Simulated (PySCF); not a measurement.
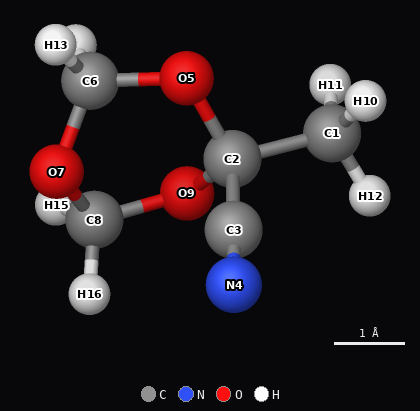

Figure 1. The structure (ball-and-stick view, seen on its broad side; atoms are numbered from 1 in the order of the input).

# Excited-state calculation, with input and output: C₅H₇NO₃

- system: C₅H₇NO₃, SMILES CC1(C#N)OCOCO1
- method: TDDFT wB97X-D/def2-SVPD, vertical, gas phase, core orbitals frozen in the response (PySCF 2.14.0)

The geometry comes from this level: GFN2-xTB. It belongs to a series of runs on one base structure; here: wB97X-D/def2-SVPD; 3 states; aux def2-qzvpp-jkfit.

**The input**
```
{"job": {"kind": "uv", "xc": "wB97X-D", "basis": "def2-SVPD", "nstates": 3, "ntriplets": 5, "tda": false, "scf": {"aux": "def2-qzvpp-jkfit"}}, "charge": 0, "multiplicity": 1}
C      2.061907    -0.146684    -0.518083
C      0.660776    -0.048884     0.078335
C      0.718653    -0.360357     1.517066
N      0.752667    -0.603001     2.632342
O      0.185876     1.281135    -0.080798
C     -1.217789     1.325878    -0.195118
O     -1.823518     0.281057     0.496395
C     -1.495471    -0.945970    -0.090458
O     -0.178844    -0.960856    -0.589592
H      2.690938     0.616697    -0.070170
H      1.994148     0.017433    -1.589540
H      2.470982    -1.133938    -0.323983
H     -1.551946     2.262316     0.256854
H     -1.496837     1.293512    -1.265696
H     -2.142453    -1.160318    -0.956628
H     -1.636689    -1.709075     0.687661
```

The first line tells a small driver script what to run in PySCF; the rest is the geometry in Å.

Hardware: 1 CPU thread, shared host.

Command:
```bash
OMP_NUM_THREADS=1 python <driver script> task.json out
```

**What the program printed**
```
final grid: 138264 points
cycle   1  E = -474.3931048879  dE =  1.825e+00  |g| = 1.088e+00  |ddm| = 8.089e+00
cycle   2  E = -474.2786618949  dE =  1.144e-01  |g| = 1.373e+00  |ddm| = 6.631e+00
cycle   3  E = -474.6233856974  dE = -3.447e-01  |g| = 1.944e-01  |ddm| = 4.431e+00
cycle   4  E = -474.6302030793  dE = -6.817e-03  |g| = 7.534e-02  |ddm| = 4.138e-01
cycle   5  E = -474.6313536338  dE = -1.151e-03  |g| = 1.301e-02  |ddm| = 2.091e-01
cycle   6  E = -474.6313896340  dE = -3.600e-05  |g| = 3.574e-03  |ddm| = 4.569e-02
cycle   7  E = -474.6313928878  dE = -3.254e-06  |g| = 9.793e-04  |ddm| = 1.079e-02
cycle   8  E = -474.6313930860  dE = -1.982e-07  |g| = 5.156e-04  |ddm| = 3.628e-03
cycle   9  E = -474.6313931421  dE = -5.609e-08  |g| = 8.138e-05  |ddm| = 1.394e-03
cycle  10  E = -474.6313931442  dE = -2.144e-09  |g| = 2.517e-05  |ddm| = 3.558e-04
cycle  11  E = -474.6313931445  dE = -2.537e-10  |g| = 6.367e-06  |ddm| = 1.620e-04
converged SCF energy = -474.6313931445

Static polarisability (au): isotropic 70.918, principal 64.505 71.652 76.598

Singlet excitations
state   eV       nm        f      main configurations
  1   7.6610    161.8   0.00143   H-3->L+1 0.21, H->L 0.19, H->L+1 0.16
  2   7.9049    156.8   0.01279   H-1->L+2 0.25, H->L 0.19, H-4->L+2 0.15
  3   7.9423    156.1   0.00002   H-1->L+1 0.19, H->L+2 0.17, H-1->L 0.16

Triplet excitations (Tamm-Dancoff, eV): 6.4699 7.0630 7.1168 7.5348 7.6874
```

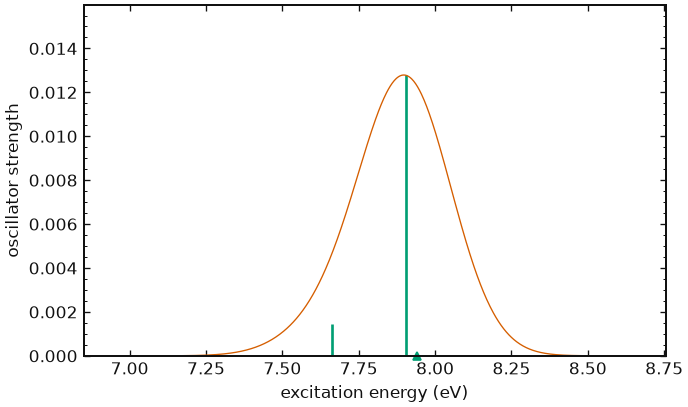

Figure 2. Computed excitations as sticks (degenerate states added up, dark ones marked on the axis), with a Gaussian envelope of 0.35 eV full width at half maximum, scaled to the tallest. Of the 3 states the lowest lies at 7.66 eV (f = 0.001); the strongest line is at 7.90 eV, or 157 nm (f = 0.013).

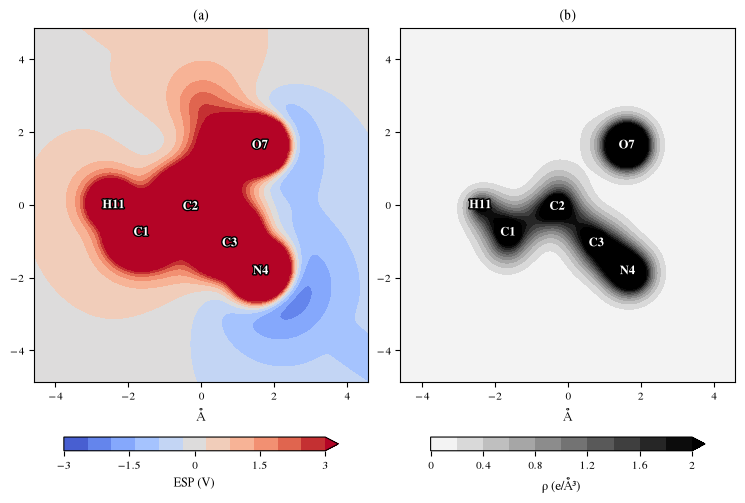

Figure 3. (a) electrostatic potential; (b) total electron density on the plane of atoms C2, C1 and H11. The section cuts through C, N, O and H sites. C–N (1.14 Å): ρ is about 3.6 e/Å³ halfway. C–H (1.09 Å): ρ at the midpoint is about 2 e/Å³.

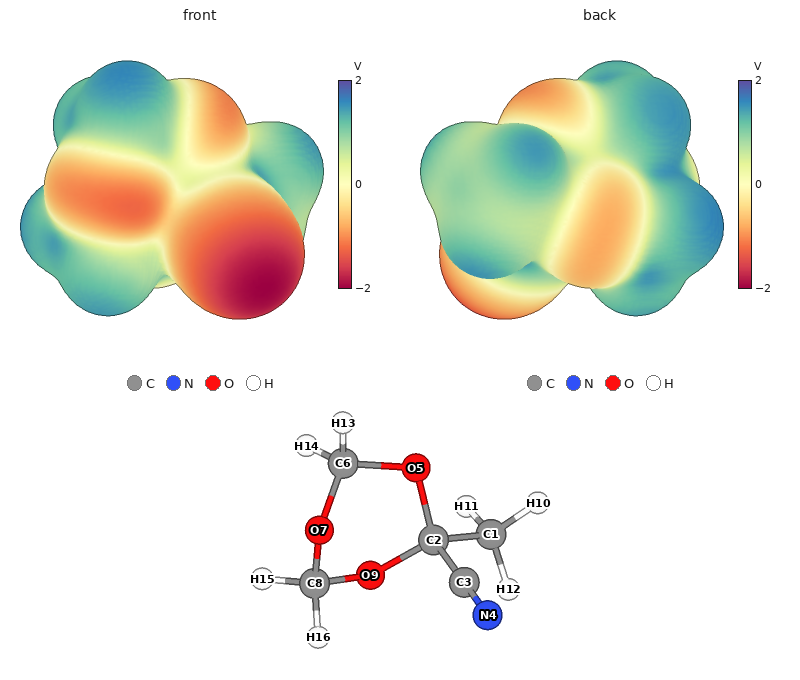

Figure 4. The molecular electrostatic potential painted on the density surface at 0.004 e/bohr³, seen at a tilt and from behind; the colour scale runs from red (negative) to blue (positive). The bare structure is drawn below in the same view. Its dipole moment is 3.70 D.

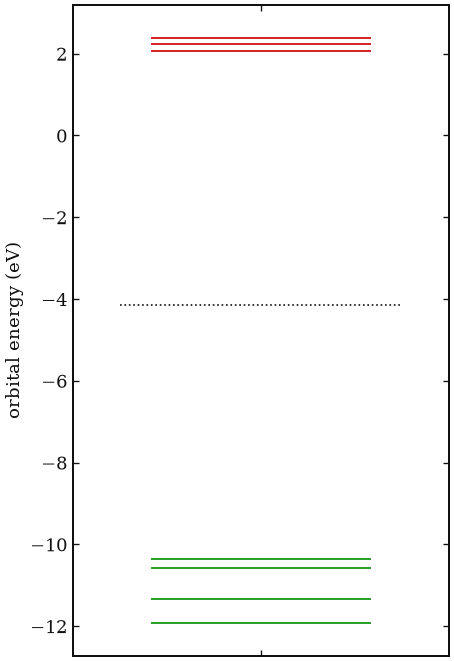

Figure 5. Orbital energies near the frontier; the dotted line parts filled from empty levels, and levels within 0.02 eV of each other stand side by side. Highest filled −10.36 eV, lowest empty 2.05 eV, 12.41 eV apart.

**Key numbers**

```tsv
quantity	value
outcome	converged
total energy	−474.631393 hartree
HOMO	−10.36 eV
LUMO	2.05 eV
dipole moment	3.70 D
mean polarisability	70.92 a.u.
lowest singlet excitation	7.66 eV
wall time	50 s
peak memory	1 GiB
```

**Notes**

Settings chosen away from the usual ones: wB97X-D/def2-SVPD; 3 states; aux def2-qzvpp-jkfit.

Hardware used: one thread of Arm Neoverse V2. The machine was shared with other jobs.
